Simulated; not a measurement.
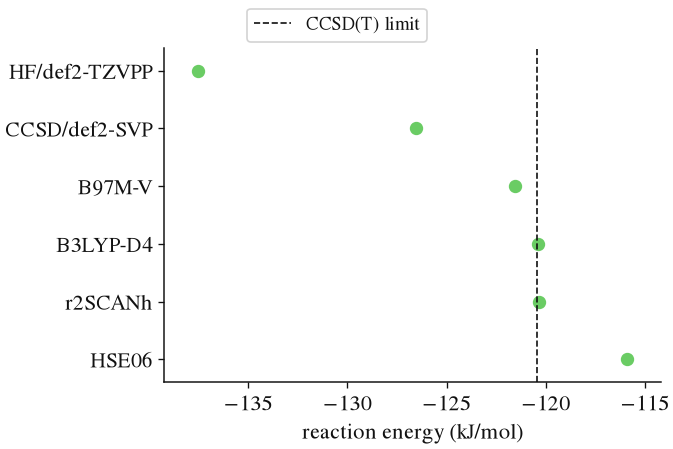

Electronic reaction energy of C₂H₉AlOSi (C[C](O)([AlH2])[SiH3]) + CH₆N₂ (NCN) → CH₇AlN₂ (NC[NH][AlH2]) + C₂H₈OSi (CC(O)[SiH3]) (SMILES in brackets) at several levels (functionals in def2-TZVPP unless a basis is named), isolated molecules at PBE0-D4 triple-zeta geometries, minima by their frequencies, no zero-point or thermal terms. The line is frozen-core CCSD(T) at the basis limit (MP2 extrapolated from triple and quadruple zeta, plus CCSD(T) less MP2 in a smaller set). No dispersion term is added to r2SCANh and HSE06. The distance of CCSD/def2-SVP to the limit includes basis error.

> What do zero-point energy and temperature add?

Zero-point change 4.1 kJ/mol; at 298.15 K and 1 bar the CCSD(T) limit plus thermal terms gives an enthalpy of reaction of −118.7 and a free energy of −115.0 kJ/mol (harmonic PBE0-D4 modes, ideal gas).

> What range do the values span, the line included?

From −137.5 kJ/mol (HF/def2-TZVPP) to −115.9 kJ/mol (HSE06).

Caveats: one conformer of each flexible molecule.
